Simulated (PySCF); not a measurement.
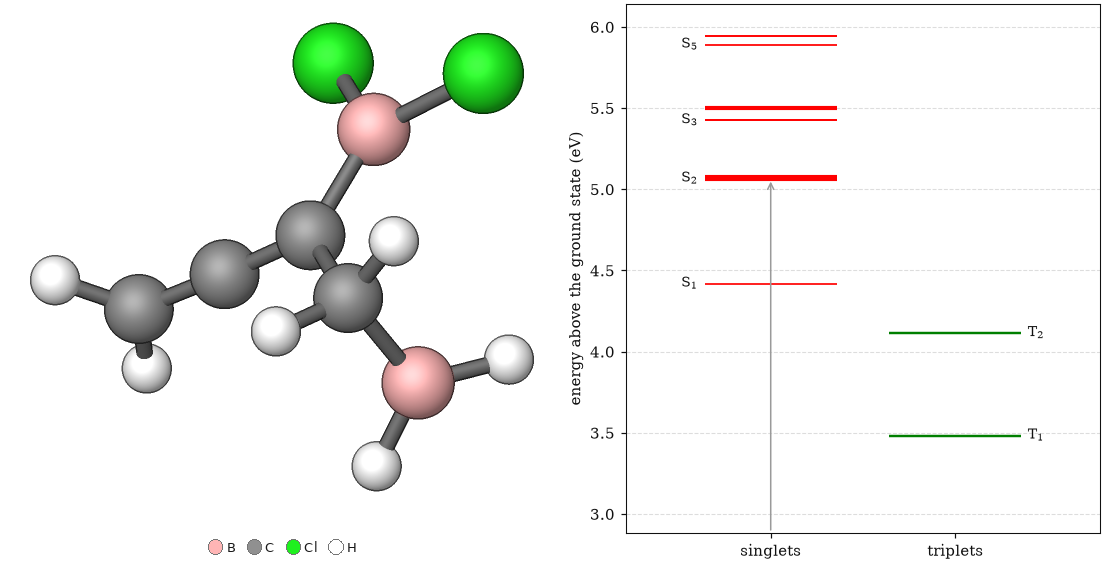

State diagram of C₄H₆B₂Cl₂, SMILES BCC(=C=C)B(Cl)Cl. Vertical TDDFT excitations, PBE0/def2-SVPD, PySCF 2.14.0, at a GFN2-xTB geometry (no frequency check), gas phase. Triplets in the Tamm-Dancoff approximation; only the lowest 6 singlets and 2 triplets were computed. Thicker singlet lines are brighter; the arrow marks the brightest. S0, at zero, lies below the range drawn.

### How many of the triplet levels drawn lie below S1?

2 of 2 (T1 3.48 eV, T2 4.11 eV; S1 4.42 eV).

### What character does the calculation give T1?

Mainly HOMO → LUMO (87 %).

### What are the energy, strength and character of the state that the arrow marks?

S2 at 5.07 eV (245 nm), f = 0.173, mainly HOMO → LUMO (65 %).

Known limits of this run: the tight-binding geometry is rougher than a DFT one and adds to the error; one conformer of a flexible molecule; core orbitals are frozen in the response.

Time and hardware: the TDDFT PBE0/def2-SVPD run behind this (14 atoms in its input) needed 1.8 min of wall time on one thread of Intel Xeon at 2.5 GHz, with a peak memory of 0.91 GiB. The host was shared, so the time is rough.
